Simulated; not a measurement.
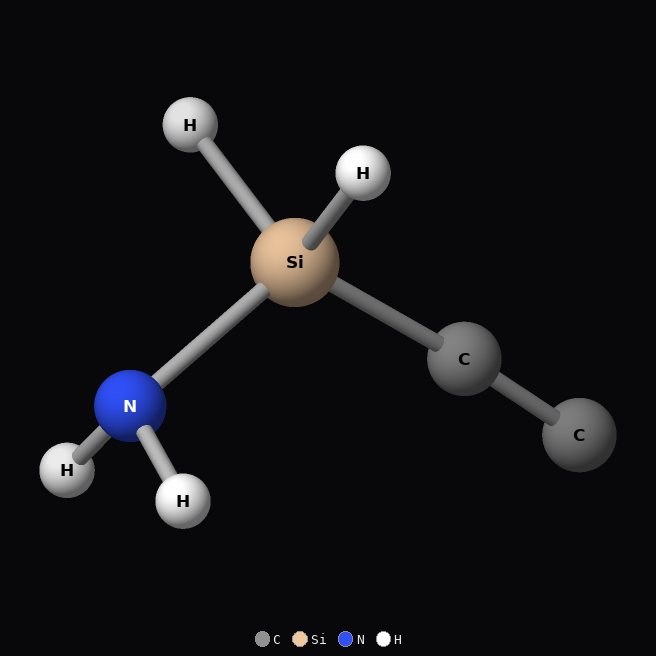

Charge −1, singlet. Computed geometry: PBE0-D4/def2-TZVPD optimisation. No frequency run is at hand to confirm it as a minimum. Level of theory: RKS PBE0-D4/def2-TZVPPD.

Predict the main results.

The species is C₂H₄NSi⁻.
- HOMO energy (Kohn–Sham orbital): −1.68 eV
- dispersion correction: −14.9 kJ/mol

The PBE0-D4/def2-TZVPPD run behind this (8 atoms in its input) took 1.4 s on 2 threads of AMD EPYC 9B45. The host was shared, and the program was a development build.
